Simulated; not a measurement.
# CH2NSn (SMILES N#[C][SnH2]) at UHF/3-21G

What is the vertical electron affinity of CH2NSn at UHF/3-21G? 

The results are computed with an electronic-structure code.

60 further runs of the same task are left out: 60 set aside as unsound or not needed. Runs told in other sessions of the task aren't counted.

## (1) The system as given

The species is CH2NSn (5 atoms), meant as a doublet with charge 0. SMILES: `N#[C][SnH2]`. Geometry: relaxed at PBE0-D4/def2-TZVP.

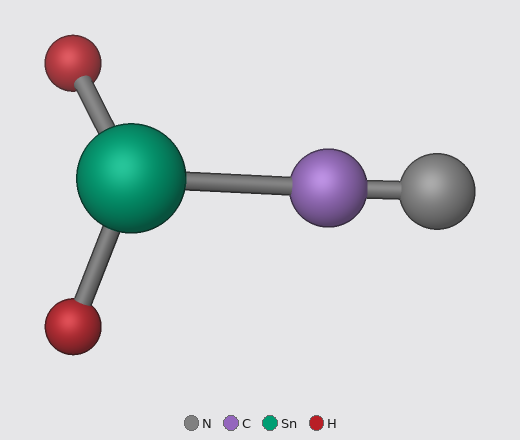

Viewed from a chosen angle; nitrogen grey, carbon purple, tin teal, hydrogen red.

## (2) The energy at UHF/3-21G

in.yaml

```yaml
crystal:
  periodic: [false, false, false]
  atoms:
    - {symbol: "N", position_ang: [0.833800, -1.535700, 1.665600]}
    - {symbol: C, position_ang: [0.506000, -0.851500, 0.796000]}
    - {symbol: Sn, position_ang: [0.009600, 0.331100, -0.886300]}
    - {symbol: H, position_ang: [-1.648500, 0.038200, -1.184000]}
    - {symbol: H, position_ang: [0.349000, 1.944400, -0.432600]}
basis:
  gaussian:
    orbitals: 3-21G-spherical.json
accuracy: high
hamiltonian:
  xc: hf
magnetization:
  spin_polarized: true
  initial_magnetization: 1
output: {orbitals: {seedname: orbitals}}
```

The basis set 3-21G is read from a file made from the Basis Set Exchange's data (not shown).

On the command line:

```sh
dft run in.yaml --threads 1 --pin off --max-ram 3480MiB --events-out events.jsonl --progress --plain --runs-dir runs
```

Standard output:

```text
Warning: RAYON_NUM_THREADS=1 ignored (pool sized by the plan → 1); use --threads N
Functional definition: HF
  name "HF"
  exchange = exact_x
  correlation = 0
1099 factors; integrals over basis functions are off by at most 4.7e-9 eV
mean field evaluation 1: about -165692.8936 eV, gradient 1.9e1 eV
mean field evaluation 2: about -165693.1521 eV, gradient 1.9e1 eV
mean field evaluation 4: about -165695.4508 eV, gradient 2.1e0 eV
mean field evaluation 8: about -165695.5164 eV, gradient 2.9e-1 eV
mean field evaluation 16: about -165695.5256 eV, gradient 3.3e-4 eV
mean field evaluation 32: about -165695.4877 eV, gradient 3.7e-1 eV
mean field evaluation 64: about -165695.4733 eV, gradient 6.6e-1 eV
mean field -165695.52556572 eV, -6089.1982520792 hartree, gradient 2.1e-8 eV, S^2 0.790981; 1 other end points of the search recorded, 0 dependent functions left out
reference -165695.52556572 eV, -6089.1982520792 hartree; 33, 32 occupied and 20, 21 virtual orbitals, 1099 factors
Total energy: -165695.52556572 eV, -6089.1982520792 hartree
```

Run time: 2.7 s. Hardware: 1 thread of Arm Neoverse V2, shared host; peak memory 0.2 GiB.

## (3) The singlet anion, same level

job.yaml

```yaml
crystal:
  periodic: [false, false, false]
  atoms:
    - {symbol: N, position_ang: [0.833800, -1.535700, 1.665600]}
    - {symbol: C, position_ang: [0.506000, -0.851500, 0.796000]}
    - {symbol: Sn, position_ang: [0.009600, 0.331100, -0.886300]}
    - {symbol: H, position_ang: [-1.648500, 0.038200, -1.184000]}
    - {symbol: H, position_ang: [0.349000, 1.944400, -0.432600]}
basis:
  gaussian:
    orbitals: 3-21G-spherical.json
total_charge: -1
hamiltonian:
  xc: hf
accuracy: high
output:
  orbitals: {seedname: orbitals}
```

The basis set 3-21G is read from a file made from the Basis Set Exchange's data (not shown).

On the command line:

```sh
dft run job.yaml --threads 1 --pin off --max-ram 3480MiB --events-out events.jsonl --progress --plain --runs-dir runs
```

Standard output:

```text
Warning: RAYON_NUM_THREADS=1 ignored (pool sized by the plan → 1); use --threads N
[... 4 set-up lines as earlier in the session ...]
1103 factors; integrals over basis functions are off by at most 4.7e-9 eV
mean field evaluation 1: about -165694.6217 eV, gradient 2.0e1 eV
mean field evaluation 2: about -165694.8623 eV, gradient 2.0e1 eV
mean field evaluation 4: about -165696.3232 eV, gradient 3.5e0 eV
mean field evaluation 8: about -165696.3725 eV, gradient 4.3e-4 eV
mean field -165696.37250430 eV, -6089.2293764979 hartree, gradient 1.7e-8 eV, S^2 0.000000; 0 other end points of the search recorded, 0 dependent functions left out
reference -165696.37250430 eV, -6089.2293764979 hartree; 33, 33 occupied and 20, 20 virtual orbitals, 1103 factors
Total energy: -165696.37250430 eV, -6089.2293764979 hartree
```

It took 0.88 s on 1 thread of Arm Neoverse V2, shared host; peak memory 0.13 GiB.

## (4) Results

Level: UHF/3-21G.

| quantity | value |
| --- | --- |
| doublet CH2NSn: total energy | -6089.19825 Eh |
| doublet CH2NSn: HOMO energy (highest over α and β) | -9.25 eV |
| doublet CH2NSn: LUMO energy (lowest over α and β) | -0.32 eV |
| doublet CH2NSn: ⟨S²⟩ | 0.791 |
| singlet anion: total energy | -6089.22938 Eh |
| singlet anion: HOMO energy | -1.42 eV |
| singlet anion: LUMO energy | 8.43 eV |
| singlet anion: HOMO–LUMO gap (to an unbound level, set by the basis) | 9.85 eV |
| vertical electron affinity (to the singlet anion) | 0.847 eV |

In words: At fixed nuclei the extra electron is bound by 0.85 eV (81.7 kJ/mol). The basis has no diffuse functions, so the error can be as large as this value. Relativity is left out (doublet CH2NSn) although the molecule holds a heavy atom. Relativity is left out (singlet anion) although the molecule holds a heavy atom.
